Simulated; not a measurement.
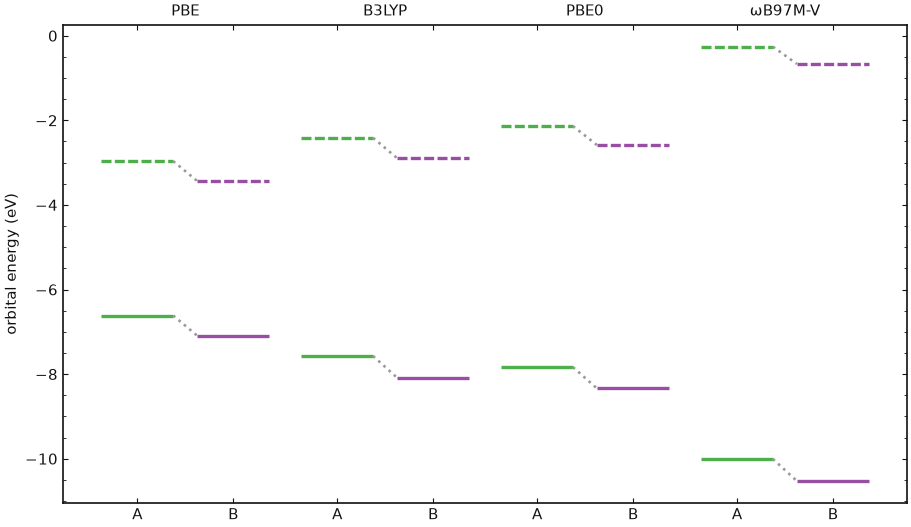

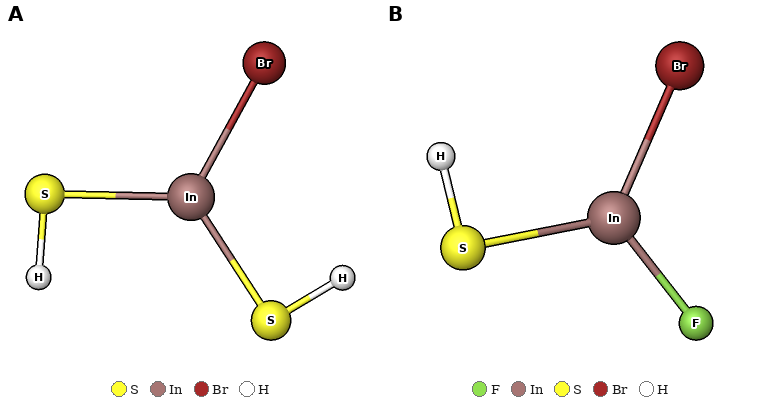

One change: A, InH₂S₂Br (SMILES [SH][In]([SH])[Br]), becomes B, InHSBrF (SMILES [F][In]([SH])[Br]). SH on In is replaced by F. HOMO (solid) and LUMO (dashed) computed in def2-TZVPP at PBE0-D4/def2-TZVP geometries, both minima by their frequencies, gas phase.

Question: What does the change do to HOMO and LUMO?

Answer: PBE: the HOMO falls by 0.48 eV, the LUMO falls by 0.47 eV, and the separation goes from 3.65 to 3.66 eV. B3LYP: the HOMO falls by 0.51 eV, the LUMO falls by 0.48 eV, and the separation goes from 5.16 to 5.19 eV. PBE0: the HOMO falls by 0.50 eV, the LUMO falls by 0.45 eV, and the separation goes from 5.70 to 5.75 eV. ωB97M-V: the HOMO falls by 0.52 eV, the LUMO falls by 0.41 eV, and the separation goes from 9.75 to 9.86 eV.

Question: Do the functionals agree on the effect?

Answer: They agree on the direction for both levels; the HOMO shift lies between −0.52 and −0.48 eV and the LUMO shift between −0.48 and −0.41 eV, while the separations themselves differ by up to 6.2 eV between functionals.

Caveats: core potentials past krypton; spin-orbit coupling is left out, and with In it can shift these values.
